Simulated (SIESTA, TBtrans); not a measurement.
# 17 atomic layers of GaP(001), P-terminated, between Pt(100) leads (relaxed at zero bias, lead layers held): electron transport, part 2 of 3

A study of how the conductance of 17 atomic layers of GaP(001), P-terminated, between Pt(100) leads (relaxed at zero bias, lead layers held) changes with the level of theory. The current runs along the third cell vector; the first and last atoms are layers of the leads.

SIESTA 5.4.2 and TBtrans 5.4.2; PBE, numerical atomic orbitals (DZP), PseudoDojo norm-conserving files converted to PSML; other levels are named step by step (the session's first sound run).

So far. Step 2 (Relaxation with the leads held): The path lists 4 of the run's 5 geometries; the energy of the last one is missing from the table. From the first geometry to the last the energy changes by -0.409 eV. Step 3 (One principal layer of the lead): SIESTA lists orbital radii in bohr. The longest on the lead's atoms, 6.39 bohr, is 3.38 Å, so two such orbitals overlap up to 6.77 Å; the nearest atoms of layers two apart are 10.12 Å apart.

## Step 4: The junction at zero bias, case PBE, DZP, periodic

This step: PBE, numerical atomic orbitals (DZP), PseudoDojo norm-conserving files converted to PSML; periodic run of the junction (SIESTA 5.4.2).

System of this step: 17 atomic layers of GaP(001), P-terminated, between Pt(100) leads as built, then relaxed. The cell holds 43 atoms: 26 Pt, 9 P and 8 Ga. Cell: a = 3.970 Å, b = 3.970 Å, c = 48.556 Å, α = 90.0°, β = 90.0°, γ = 90.0°. Regions: left electrode layer, 8 atoms (8 Pt); scattering region, 27 atoms (10 Pt, 9 P and 8 Ga); right electrode layer, 8 atoms (8 Pt). The structure's axis is c.

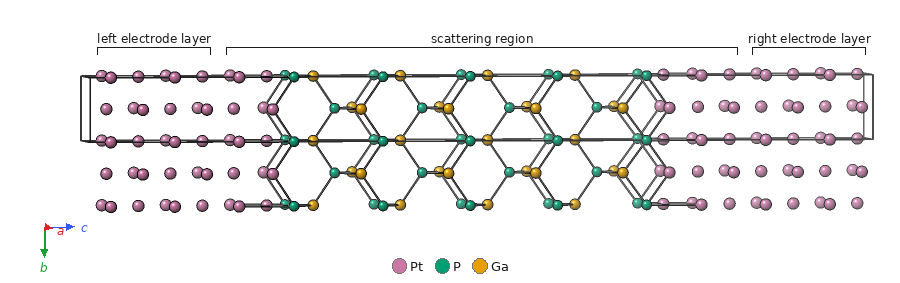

The cell of this step (platinum pink, phosphorus teal, gallium orange). 1×2×1 cells are drawn. Some periodic images of atoms are drawn too.

The junction runs as a periodic cell, and its Hamiltonian is saved for the transmission.

File DEV.fdf:

```
SystemLabel DEV
NumberOfAtoms 43
NumberOfSpecies 3
%block ChemicalSpeciesLabel
  1 78 Pt
  2 15 P
  3 31 Ga
%endblock ChemicalSpeciesLabel
LatticeConstant 1.0 Ang
%block LatticeVectors
  3.970000 0.000000 0.000000
  0.000000 3.970000 0.000000
  0.000000 0.000000 48.556437
%endblock LatticeVectors
AtomicCoordinatesFormat Ang
%block AtomicCoordinatesAndAtomicSpecies
  0.000000 0.000000 0.992500 1
  1.985000 1.985000 0.992500 1
  1.985000 0.000000 2.977500 1
  0.000000 1.985000 2.977500 1
  0.000000 0.000000 4.962500 1
  1.985000 1.985000 4.962500 1
  1.985000 0.000000 6.947500 1
  0.000000 1.985000 6.947500 1
  -0.000000 -0.000000 8.951507 1
  1.985000 1.985000 8.895652 1
  1.985000 -0.000000 10.936824 1
  -0.000000 1.985000 11.033710 1
  0.000000 0.000000 12.353571 2
  1.985000 -0.000000 13.820057 3
  1.985000 1.985000 15.151385 2
  0.000000 1.985000 16.513720 3
  0.000000 0.000000 17.869244 2
  1.985000 0.000000 19.225074 3
  1.985000 1.985000 20.577459 2
  -0.000000 1.985000 21.931733 3
  0.000000 0.000000 23.285522 2
  1.985000 -0.000000 24.639040 3
  1.985000 1.985000 25.993675 2
  -0.000000 1.985000 27.345980 3
  0.000000 0.000000 28.702075 2
  1.985000 -0.000000 30.057819 3
  1.985000 1.985000 31.420205 2
  0.000000 1.985000 32.751204 3
  0.000000 0.000000 34.217752 2
  1.985000 0.000000 35.539363 1
  -0.000000 1.985000 35.633562 1
  0.000000 0.000000 37.624456 1
  1.985000 1.985000 37.680116 1
  1.985000 0.000000 39.645305 1
  -0.000000 1.985000 39.627147 1
  0.000000 0.000000 41.608937 1
  1.985000 1.985000 41.608937 1
  1.985000 0.000000 43.593937 1
  0.000000 1.985000 43.593937 1
  0.000000 0.000000 45.578937 1
  1.985000 1.985000 45.578937 1
  1.985000 0.000000 47.563937 1
  0.000000 1.985000 47.563937 1
%endblock AtomicCoordinatesAndAtomicSpecies
XC.Functional GGA
XC.Authors PBE
PAO.BasisSize DZP
PAO.EnergyShift 0.01 Ry
PAO.SplitNorm 0.15
Mesh.Cutoff 300 Ry
ElectronicTemperature 300 K
Spin non-polarized
MaxSCFIterations 200
SCF.MustConverge true
SCF.DM.Tolerance 0.0001
SCF.H.Tolerance 0.001 eV
SCF.Mixer.Method Pulay
SCF.Mixer.Weight 0.05
SCF.Mixer.History 10
WriteMullikenPop 1
%block kgrid.MonkhorstPack
  8 0 0 0.0
  0 8 0 0.0
  0 0 2 0.0
%endblock kgrid.MonkhorstPack
%block TS.Elecs
  Left
  Right
%endblock TS.Elecs
%block TS.Elec.Left
  HS ELEC.TSHS
  DM-init bulk
  chemical-potential Left
  semi-inf-direction -A3
  electrode-position 1
  bulk true
  Eta 0.0001 eV
  Out-of-core false
  tbt.Out-of-core false
%endblock TS.Elec.Left
%block TS.Elec.Right
  HS ELEC.TSHS
  DM-init bulk
  chemical-potential Right
  semi-inf-direction +A3
  electrode-position end -1
  bulk true
  Eta 0.0001 eV
  Out-of-core false
  tbt.Out-of-core false
%endblock TS.Elec.Right
%block TS.ChemPots
  Left
  Right
%endblock TS.ChemPots
%block TS.ChemPot.Left
  mu V/2
  contour.eq
    begin
      C-Left
      T-Left
    end
%endblock TS.ChemPot.Left
%block TS.Contour.C-Left
  part circle
  from -120.0 eV + V/2 to -10 kT + V/2
  points 40
  method g-legendre
%endblock TS.Contour.C-Left
%block TS.Contour.T-Left
  part tail
  from prev to inf
  points 10
  method g-fermi
%endblock TS.Contour.T-Left
%block TS.ChemPot.Right
  mu -V/2
  contour.eq
    begin
      C-Right
      T-Right
    end
%endblock TS.ChemPot.Right
%block TS.Contour.C-Right
  part circle
  from -120.0 eV - V/2 to -10 kT - V/2
  points 40
  method g-legendre
%endblock TS.Contour.C-Right
%block TS.Contour.T-Right
  part tail
  from prev to inf
  points 10
  method g-fermi
%endblock TS.Contour.T-Right
TS.Elecs.Neglect.Principal true
TS.Contours.Eq.Pole 2.5 eV
%block TS.Contours.nEq
  neq
%endblock TS.Contours.nEq
%block TS.Contour.nEq.neq
  part line
  from -|V|/2 - 5 kT to |V|/2 + 5 kT
  delta 0.02 eV
  method mid-rule
%endblock TS.Contour.nEq.neq
Diag.ParallelOverK true
SaveElectrostaticPotential true
DM.UseSaveDM true
SolutionMethod diagon
TS.HS.Save true
```

Started as:

```bash
$ OMP_NUM_THREADS=1 mpirun -n 4 siesta DEV.fdf > periodic.scf0.out
```

What it wrote:

```text
[set-up: chosen lines alone; mixer, timer, moment and ruler lines and repeats of a warning are left out throughout]
                           *  WELCOME TO SIESTA  *
reinit: Reading from file DEV.fdf
reinit: System Label: DEV
Semicore shell(s) with  8 electrons included in the valence for Pt
Semicore shell(s) with 10 electrons included in the valence for Ga
# WARNING: This information might be incomplete!
siesta: System type = bulk
initatomlists: Number of atoms, orbitals, and projectors:     43   755  1138
redata: Spin configuration                          = none
redata: Mesh Cutoff                                 =   300.0000 Ry
redata: Max. number of SCF Iter                     =      200
Total number of electrons:   617.000000
siesta: k-grid: Number of k-points = 77
Attempting to read DM from file... Failed...
InitMesh: MESH = 48 x 48 x 512 = 1179648
InitMesh: Mesh cutoff (required, used) =   300.000   307.290 Ry
[...]
iscf     Eharris(eV)        E_KS(eV)     FreeEng(eV)     dDmax    Ef(eV) dHmax(eV)
   scf:    1   -71758.935759   -97733.506760   -97733.590629  1.032502 -0.214458828.663477
   scf:    2  2564575.664017   715727.473111   715727.444432 66.673552 -6.209152**********
   scf:    3  -195314.140589  -102256.447529  -102256.488757 66.830153 -1.942870709.884603
   scf:    4  -108748.353621  -108016.792465  -108016.877676  0.818455 -2.446175409.708109
   scf:    5  -110759.397820  -109640.590225  -109640.691401  0.152524 -2.402411258.444415
   scf:    6  -107169.919194  -109931.805632  -109931.871209  0.520566 -1.640231223.414054
   scf:    7  -110472.709649  -110250.919369  -110251.000133  0.227464 -1.556317172.657936
   scf:    8  -110800.633530  -110631.421701  -110631.531038  0.191000 -1.758800 56.978482
   scf:    9  -110667.525415  -110673.775936  -110673.870921  0.123295 -1.882909 10.574262
   scf:   10  -108390.952741  -109919.858255  -109919.934286  0.270949 -1.636905239.188001
   scf:   11  -110534.544653  -110567.867958  -110567.978607  0.436093 -2.009696 85.990056
   scf:   12  -110559.722870  -110616.183287  -110616.287632  0.113694 -2.223105 42.111330
   scf:   13  -110715.864049  -110674.199513  -110674.309283  0.066919 -2.300345 29.795334
   scf:   14  -110704.264434  -110700.398461  -110700.508083  0.073191 -2.351424 14.259386
   scf:   15  -110704.600850  -110703.553106  -110703.664089  0.044739 -2.442044  8.099087
   scf:   16  -110702.378157  -110703.384324  -110703.499153  0.053094 -2.551073  7.240901
   scf:   17  -110702.187073  -110704.042198  -110704.156686  0.019259 -2.575080  9.366171
   scf:   18  -110704.832717  -110704.461043  -110704.574628  0.004628 -2.601731  8.000345
   scf:   19  -110704.795086  -110704.635915  -110704.749033  0.003061 -2.620479  7.221276
   scf:   20  -110705.052958  -110704.855476  -110704.968070  0.003378 -2.643974  6.147479
   scf:   21  -110704.403800  -110704.696647  -110704.810050  0.014367 -2.648732  6.817123
   scf:   22  -110704.348781  -110704.945928  -110705.057845  0.038745 -2.662956  5.941200
   scf:   23  -110705.542748  -110705.401518  -110705.512561  0.016458 -2.734437  1.373907
   scf:   24  -110705.432079  -110705.434317  -110705.545241  0.005936 -2.761357  0.418926
   scf:   25  -110705.437175  -110705.437973  -110705.548823  0.001385 -2.764052  0.390810
   scf:   26  -110705.444010  -110705.442459  -110705.553502  0.001170 -2.757196  0.156466
   scf:   27  -110705.440680  -110705.442500  -110705.553608  0.001159 -2.750195  0.273396
   scf:   28  -110705.443000  -110705.443970  -110705.555002  0.001873 -2.760982  0.117651
   scf:   29  -110705.444227  -110705.444189  -110705.555279  0.000431 -2.760198  0.022417
   scf:   30  -110705.444208  -110705.444207  -110705.555309  0.000087 -2.759912  0.025206
   scf:   31  -110705.444243  -110705.444232  -110705.555349  0.000285 -2.760262  0.029591
   scf:   32  -110705.444283  -110705.444263  -110705.555389  0.000394 -2.761166  0.021346
   scf:   33  -110705.444292  -110705.444279  -110705.555406  0.000158 -2.761361  0.012315
   scf:   34  -110705.444289  -110705.444287  -110705.555420  0.000249 -2.761600  0.005185
   scf:   35  -110705.444275  -110705.444282  -110705.555424  0.000086 -2.761543  0.006419
   scf:   36  -110705.444284  -110705.444283  -110705.555425  0.000028 -2.761531  0.004394
   scf:   37  -110705.444279  -110705.444281  -110705.555425  0.000046 -2.761584  0.002730
   scf:   38  -110705.444283  -110705.444282  -110705.555425  0.000015 -2.761553  0.002842
   scf:   39  -110705.444281  -110705.444282  -110705.555426  0.000025 -2.761565  0.002569
   scf:   40  -110705.444280  -110705.444281  -110705.555426  0.000045 -2.761599  0.001674
   scf:   41  -110705.444278  -110705.444279  -110705.555426  0.000046 -2.761685  0.001083
   scf:   42  -110705.444278  -110705.444279  -110705.555427  0.000018 -2.761693  0.001128
   scf:   43  -110705.444277  -110705.444278  -110705.555427  0.000013 -2.761710  0.000408
SCF Convergence by DM+H criterion
max |DM_out - DM_in|         :     0.0000125425
max |H_out - H_in|      (eV) :     0.0004079716
SCF cycle converged after 43 iterations
[...]
siesta: E_KS(eV) =          -110705.4443
[...]
Max    0.293147    constrained
[...]
siesta: Final energy (eV):
siesta:  Band Struct. =  -17585.400454
siesta:       Kinetic =   40618.733399
siesta:       Hartree =  468334.212424
siesta:         Edftu =       0.000000
siesta:       Eso     =       0.000000
siesta:    Ext. field =       0.000000
siesta:         Exch. =  -20552.981788
siesta:         Corr. =   -1313.686274
siesta:     Bulk bias =       0.000000
siesta:   Exch.-corr. =  -21866.668062
siesta:  Ion-electron = -979341.384806
siesta:       Ion-ion =  381549.662767
siesta:       Ekinion =       0.000000
siesta: D3 dispersion =       0.000000
siesta:         Total = -110705.444278
siesta:         Fermi =      -2.761710
[...]
WARNING: BASIS_ENTHALPY and BASIS_HARRIS_ENTHALPY files are deprecated. They will be removed in future releases.
[...]
Job completed
Job completed
```

It took 24 min on 4 MPI ranks of Arm Neoverse V2, shared host; peak memory 1.9 GiB.

This step gave:

| Quantity | Value |
| --- | --- |
| free energy | -110705.5554 eV |
| Fermi energy | -2.762 eV |
| orbitals | 755 |
| lead step | 0.004285 eV |

This run is periodic; the leads' self-energies come in only at the next step. Counted from each run's Fermi level, the end layer's on-site energies lie 0.0043 eV from those of the bulk electrode, a small step on average.

## Step 5: T(E) at 0 V, case PBE, DZP, periodic

This step: PBE, numerical atomic orbitals (DZP), PseudoDojo norm-conserving files converted to PSML; Hamiltonian of the periodic cell between leads' self-energies (TBtrans 5.4.2).

T(E) comes from the Green function of the saved Hamiltonian with both leads attached, energy by energy.

File TBT.fdf:

```
TS.Voltage 0 eV
TBT.HS DEV.TSHS
%block TBT.k
  14 0 0 0.0
  0 14 0 0.0
  0 0 1 0.0
%endblock TBT.k
%block TBT.Contour.line
  from -1.02 eV to 1.02 eV
  delta 0.04 eV
  method mid-rule
%endblock TBT.Contour.line
TBT.T.Bulk true
TBT.DOS.Gf true
TBT.T.Eig 0
TBT.Elecs.Eta 0.0001 eV
%include DEV.fdf
```

Started as:

```bash
$ OMP_NUM_THREADS=1 mpirun -n 4 tbtrans TBT.fdf > periodic.tbt0.out
```

What it wrote:

```text
[set-up: chosen lines alone; mixer, timer, moment and ruler lines and repeats of a warning are left out throughout]
                           *  WELCOME TO TBtrans  *
reinit: Reading from file TBT.fdf
reinit: System Label: DEV
tbt: Number of transport k-points = 100
tbt: Electronic temperature (reference)             =  300.0000 K
tbt: No applied bias
tbt:           >> Electrodes <<
tbt: >> Left
tbt:   Chemical shift                               =    0.000000 eV
tbt:   Electronic temperature                       =  300.000000 K
tbt:   Electrode self-energy imaginary Eta          =  0.1000E-03 eV
tbt: >> Right
tbt:   Chemical shift                               =    0.000000 eV
tbt:   Electronic temperature                       =  300.000000 K
tbt:   Electrode self-energy imaginary Eta          =  0.1000E-03 eV
ts:              >> TBtrans contour <<
 Left principal cell is perfect!
 Right principal cell is perfect!
Region (27): [A]-device
  [ 9 -- 35 ]
  [ 1 -- 8 ]
  [ 9 -- 14 ]
  [ 36 -- 43 ]
  [ 29 -- 35 ]
Region (5): [TRI] device region
tbt: [memory] sum of electrode and sparse: 17.385 MB
tbt: Estimated file size of DEV.TBT.nc: 14.758 MB
[...]
Currents (ensure entire Fermi function window):
Left -> Right, V [V] / I [A]:  0.00000     V /  0.00000     A
Left -> Right, V [V] / P [W]:  0.00000     V /  0.00000     W
```

The job ended after 7.5 min (4 MPI ranks; peak memory 0.26 GiB).

This step gave:

```yaml
transmission_at_the_fermi_level: 0.002067
open_channels_of_the_lead: 4.118
conductance: 0.002112 G₀
conductance_per_area: 1.04e12 S/m²
```

One spin. Transmission against energy, zero at the Fermi level:

| energy (eV) | transmission |
| --- | --- |
| -1.000 | 0.00557 |
| -0.800 | 0.00280 |
| -0.600 | 0.00214 |
| -0.400 | 0.00195 |
| -0.200 | 0.00202 |
| 0.000 | 0.00207 |
| 0.200 | 0.00352 |
| 0.280 | 0.0222 |
| 0.400 | 0.00242 |
| 0.600 | 0.00467 |
| 0.800 | 0.0417 |
| 0.840 | 0.0534 |
| 1.000 | 0.0833 |

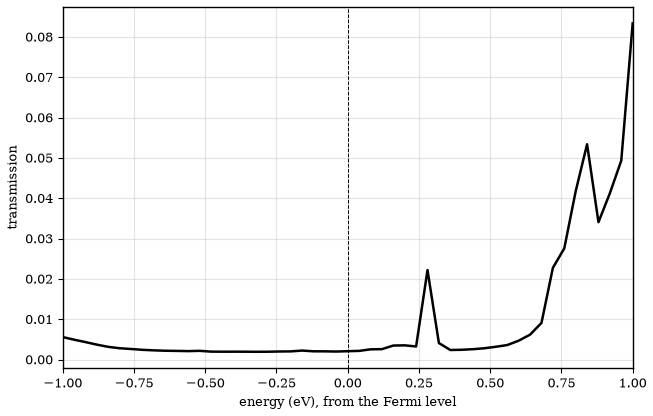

Transmission against energy.

At the mean Fermi level; k in fractions of b1, b2. Transmission by k, the first 40 of 100 rows:

| k1 | k2 | weight | t |
| --- | --- | --- | --- |
| -0.4286 | 0 | 0.0102 | 0.002022 |
| -0.3571 | 0 | 0.0102 | 0.002168 |
| -0.2857 | 0 | 0.0102 | 0.002751 |
| -0.2143 | 0 | 0.0102 | 0.001322 |
| -0.1429 | 0 | 0.0102 | 0.005364 |
| -0.07143 | 0 | 0.0102 | 0.02537 |
| 0 | 0 | 0.005102 | 0.1707 |
| 0.5 | 0 | 0.005102 | 0.003096 |
| -0.4286 | 0.07143 | 0.0102 | 0.002522 |
| -0.3571 | 0.07143 | 0.0102 | 6.55e-4 |
| -0.2857 | 0.07143 | 0.0102 | 0.002415 |
| -0.2143 | 0.07143 | 0.0102 | 7.40e-4 |
| -0.1429 | 0.07143 | 0.0102 | 3.29e-4 |
| -0.07143 | 0.07143 | 0.0102 | 1.68e-4 |
| 0 | 0.07143 | 0.0102 | 0.02331 |
| 0.07143 | 0.07143 | 0.0102 | 1.68e-4 |
| 0.1429 | 0.07143 | 0.0102 | 3.29e-4 |
| 0.2143 | 0.07143 | 0.0102 | 7.40e-4 |
| 0.2857 | 0.07143 | 0.0102 | 0.002415 |
| 0.3571 | 0.07143 | 0.0102 | 6.55e-4 |
| 0.4286 | 0.07143 | 0.0102 | 0.002522 |
| 0.5 | 0.07143 | 0.0102 | 6.48e-4 |
| -0.4286 | 0.1429 | 0.0102 | 2.78e-6 |
| -0.3571 | 0.1429 | 0.0102 | 7.59e-6 |
| -0.2857 | 0.1429 | 0.0102 | 1.24e-5 |
| -0.2143 | 0.1429 | 0.0102 | 9.16e-4 |
| -0.1429 | 0.1429 | 0.0102 | 5.09e-4 |
| -0.07143 | 0.1429 | 0.0102 | 2.76e-4 |
| 0 | 0.1429 | 0.0102 | 0.004937 |
| 0.07143 | 0.1429 | 0.0102 | 2.76e-4 |
| 0.1429 | 0.1429 | 0.0102 | 5.09e-4 |
| 0.2143 | 0.1429 | 0.0102 | 9.16e-4 |
| 0.2857 | 0.1429 | 0.0102 | 1.24e-5 |
| 0.3571 | 0.1429 | 0.0102 | 7.59e-6 |
| 0.4286 | 0.1429 | 0.0102 | 2.78e-6 |
| 0.5 | 0.1429 | 0.0102 | 1.74e-6 |
| -0.4286 | 0.2143 | 0.0102 | 5.54e-7 |
| -0.3571 | 0.2143 | 0.0102 | 3.75e-6 |
| -0.2857 | 0.2143 | 0.0102 | 5.08e-5 |
| -0.2143 | 0.2143 | 0.0102 | 2.83e-4 |

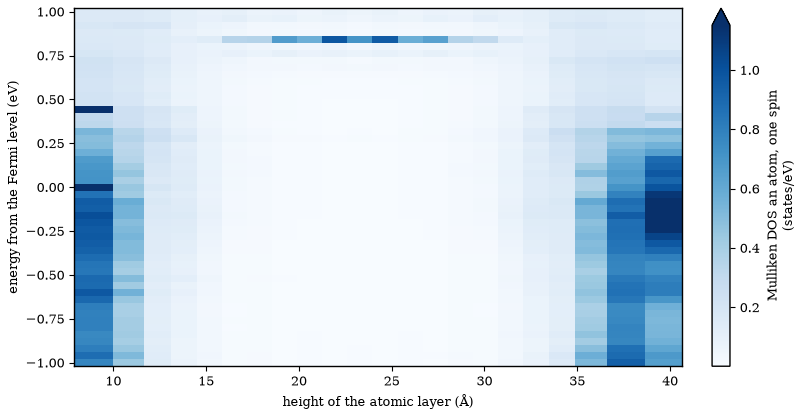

Mulliken DOS an atom, one spin over height of the atomic layer and energy from the Fermi level.

One spin. Open channels of the lead against energy, zero at the Fermi level:

| energy (eV) | open channels of the lead |
| --- | --- |
| -1.000 | 3.94 |
| -0.800 | 3.92 |
| -0.600 | 4.26 |
| -0.400 | 4.26 |
| -0.200 | 5.02 |
| 0.000 | 4.12 |
| 0.200 | 2.47 |
| 0.400 | 1.86 |
| 0.600 | 1.62 |
| 0.800 | 1.70 |
| 1.000 | 1.70 |

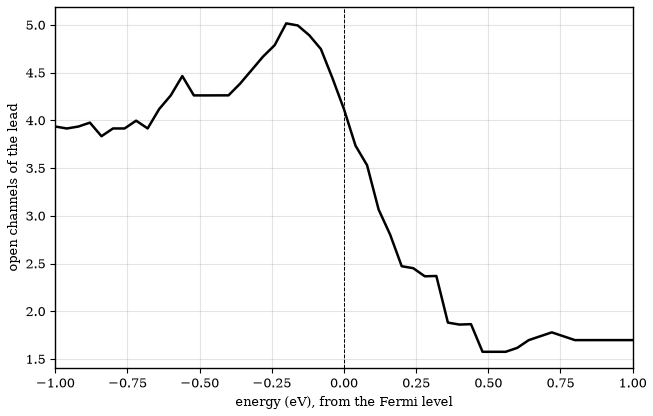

Open channels of the lead, plotted against energy.

One spin; device region. Table of density of states, device by energy, zero at the Fermi level; read off at these points:

| energy (eV) | density of states, device (states/eV) |
| --- | --- |
| -1.000 | 7.30 |
| -0.960 | 7.74 |
| -0.840 | 6.51 |
| -0.680 | 6.32 |
| -0.600 | 7.98 |
| -0.520 | 7.59 |
| -0.400 | 7.49 |
| -0.240 | 8.85 |
| -0.160 | 9.71 |
| -0.080 | 9.47 |
| 0.000 | 8.27 |
| 0.080 | 7.60 |
| 0.240 | 5.35 |
| 0.400 | 3.73 |
| 0.440 | 8.20 |
| 0.520 | 2.57 |
| 0.680 | 3.03 |
| 0.840 | 8.80 |
| 1.000 | 3.07 |

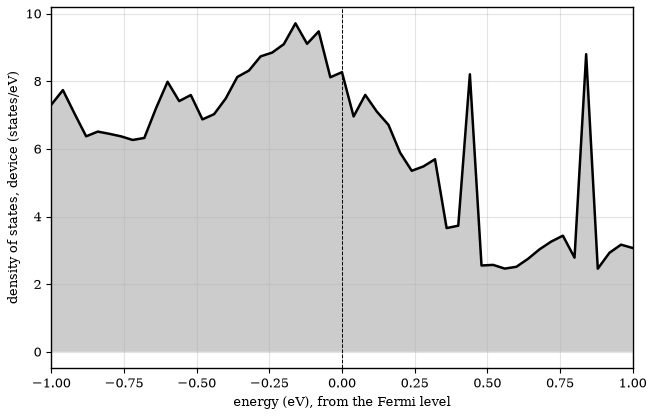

Density of states, device, plotted against energy.

The conductance is 0.00211 G0. A single transverse k-point gives 42 % of T at the Fermi level, so the value hangs on the mesh. By hand: With G0 = 2e²/h = 77.48 µS, G = 0.00211 × 77.48 µS = 0.164 µS, a resistance of 6.11 MΩ a cell. Per area that is a resistance of 0.963 Ω µm². The largest transmission lies at normal incidence, 0.17.

## Step 6: Self-consistent junction, 0 V, case basis SZP

This step: PBE, numerical atomic orbitals (SZP), PseudoDojo norm-conserving files converted to PSML; periodic run of the junction (SIESTA 5.4.2).

Changed here: basis SZP. A smaller basis is cheaper as a rule and a larger one more complete; the conductance shows what that is worth. The electrode was run again at this level first.

Changes to DEV.fdf since step 4:

```diff
@@ -62,3 +62,3 @@
 XC.Authors PBE
-PAO.BasisSize DZP
+PAO.BasisSize SZP
 PAO.EnergyShift 0.01 Ry
@@ -93,3 +93,3 @@
   Eta 0.0001 eV
-  Out-of-core false
+  Out-of-core true
   tbt.Out-of-core false
@@ -104,3 +104,3 @@
   Eta 0.0001 eV
-  Out-of-core false
+  Out-of-core true
   tbt.Out-of-core false
```

Started as:

```bash
$ OMP_NUM_THREADS=1 mpirun -n 4 siesta DEV.fdf > szp.scf0.out
```

What it wrote:

```text
[...]
initatomlists: Number of atoms, orbitals, and projectors:     43   531  1138
siesta: k-grid: Number of k-points = 77
Attempting to read DM from file... Failed...
InitMesh: MESH = 48 x 48 x 512 = 1179648
[...]
iscf     Eharris(eV)        E_KS(eV)     FreeEng(eV)     dDmax    Ef(eV) dHmax(eV)
[...]
scf:   41  -110697.219029  -110697.219029  -110697.330437  0.000045 -2.855562  0.002253
   scf:   42  -110697.219028  -110697.219029  -110697.330437  0.000032 -2.855512  0.002105
   scf:   43  -110697.219028  -110697.219029  -110697.330437  0.000012 -2.855535  0.001560
   scf:   44  -110697.219028  -110697.219028  -110697.330437  0.000006 -2.855542  0.000854
[...]
SCF Convergence by DM+H criterion
max |DM_out - DM_in|         :     0.0000063269
max |H_out - H_in|      (eV) :     0.0008542664
SCF cycle converged after 44 iterations
siesta:         Total = -110697.219028
siesta:         Fermi =      -2.855542
Job completed
```

The job ended after 9.6 min (4 MPI ranks; peak memory 1.5 GiB).

This step gave:

| Item | Value |
| --- | --- |
| free energy | -110697.3304 eV |
| Fermi energy | -2.856 eV |
| orbitals | 531 |
| lead step | 0.002810 eV |

Counted from each run's Fermi level, the end layer's on-site energies lie 0.0028 eV from those of the bulk electrode, a small step on average. The largest force on an atom between the electrode layers is 0.36 eV/Å.

[end of part 2 of 3]

[Logs are printed without paths, hosts, clocks, repeated set-up lines and the standing remarks that a program may print on its own settings, such as how far it seeks lower states.]

[Hosts, paths, dates, database ids (printed as entryN), source tags and the programs' standing remarks are cut or masked in the printed files.]

[The hand estimate by Mott's formula is printed only where it lies within 25 % of the full integral.]
